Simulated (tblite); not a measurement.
C2H9InO: energy and gradient calculation

- system: C2H9InO, SMILES C[O+](C)[InH3-]
- method: GFN1-xTB, U-SCC (tblite 0.8.0)

A bond length was changed on purpose from its optimised value.

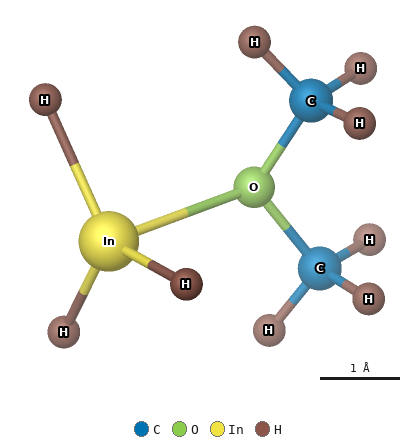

The structure as given in the input (ball-and-stick view, seen at a tilt). Sticks mark near contacts.

**Summary**

- outcome: converged
- total energy: −15.296299 hartree
- largest force: 1.910 eV/Å
- dipole moment: 4.83 D
- hardware: 1 thread of Intel Xeon @ 2.50GHz (Skylake/Cascade Lake), 189 GiB of memory available, shared host
- wall time: 3.3 s
- peak memory: 0.09 GiB

**The input (job.py)**
```python
import json
import numpy as np
from ase.io import read
from tblite.ase import TBLite
from ase.units import Hartree
from ase.units import Debye

mol = read("start.xyz")
start = mol.get_positions()

mol.calc = TBLite(
    method="GFN1-xTB",
    charge=0,
    multiplicity=1,
    accuracy=0.1,
    spin_polarization=1.0,
)
print(f"Potential energy: {mol.get_potential_energy() / Hartree:.6f} Eh")
print(f"Dipole: {np.linalg.norm(mol.get_dipole_moment()) / Debye:.4f} D")
for a, q in zip(mol, mol.get_charges()):
    print(f"{a.symbol}{a.index + 1} {q:+.4f}")
print("Forces (eV/angstrom):")
for a, F in zip(mol, mol.get_forces()):
    print(f"{a.symbol:<2} {F[0]:11.6f} {F[1]:11.6f} {F[2]:11.6f}")
json.dump(dict(energy=mol.get_potential_energy(), forces=mol.get_forces().tolist(), dipole=mol.get_dipole_moment().tolist(), charges=mol.get_charges().tolist(),
               symbols=mol.get_chemical_symbols(), start=start.tolist(), final=mol.positions.tolist()), open("results.json", "w"))
```

**File start.xyz**
```
13

C     -0.438550     1.383846    -0.910861
O     -0.310150     0.348146     0.045439
C      0.685050     0.620146     1.014739
In    -0.323950    -1.875154    -0.829761
H     -1.235250     1.096646    -1.595361
H     -0.702550     2.322246    -0.412961
H      0.495050     1.515946    -1.468861
H      0.442850     1.543346     1.550639
H      1.669750     0.717946     0.544339
H      0.695450    -0.215654     1.712539
H     -1.788550    -1.668854    -1.729261
H     -0.338900    -2.757200     0.954800
H      1.193750    -1.685754    -1.653561
```

Launch command:
```bash
python job.py
```

**Output**
```
------------------------------------------------------------
  cycle        total energy    energy error   density error
------------------------------------------------------------
      1     -15.21151225622  -1.5329147E+01   2.9935691E-01
      2     -15.29392106446  -8.2408808E-02   1.7327452E-01
      3     -15.29550616520  -1.5851007E-03   5.0435112E-02
      4     -15.29623982252  -7.3365732E-04   4.5779027E-03
      5     -15.29628454509  -4.4722571E-05   1.7655304E-03
      6     -15.29629805648  -1.3511393E-05   4.1254857E-04
      7     -15.29629864298  -5.8649577E-07   1.0687438E-04
      8     -15.29629867983  -3.6858253E-08   1.9981238E-05
      9     -15.29629868140  -1.5648673E-09   7.9166060E-07
------------------------------------------------------------

 total:                                   0.054 sec
Potential energy: -15.296299 Eh
Dipole: 4.8335 D
C1 +0.1648
O2 -0.3828
C3 +0.1649
In4 +0.2481
H5 +0.0444
H6 +0.0162
H7 +0.0208
H8 +0.0154
H9 +0.0204
H10 +0.0470
H11 -0.0946
H12 -0.1568
H13 -0.1077
Forces (eV/angstrom):
C    -0.062853    0.118037   -0.034062
O    -0.002190    0.042890   -0.006030
C     0.043068    0.060971    0.143360
In    0.005406   -1.151934    1.217013
H    -0.021818    0.034584   -0.026219
H     0.001580    0.047207   -0.035452
H    -0.002678    0.047678   -0.025799
H     0.042867    0.021064    0.034802
H     0.030802    0.023186    0.034838
H     0.009269   -0.005237    0.032809
H     0.124359   -0.039742    0.198845
H    -0.000141    0.850373   -1.710067
H    -0.167671   -0.049077    0.175963
```

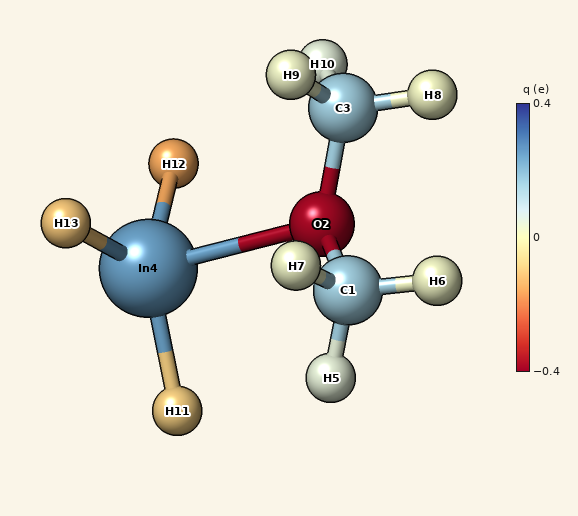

Mulliken charges, as the colour of each atom (ball-and-stick view, seen at a tilt; atoms are numbered from 1 in the order of the input). By element: C +0.16, O −0.38, In +0.25 and H −0.16 to +0.05 e.
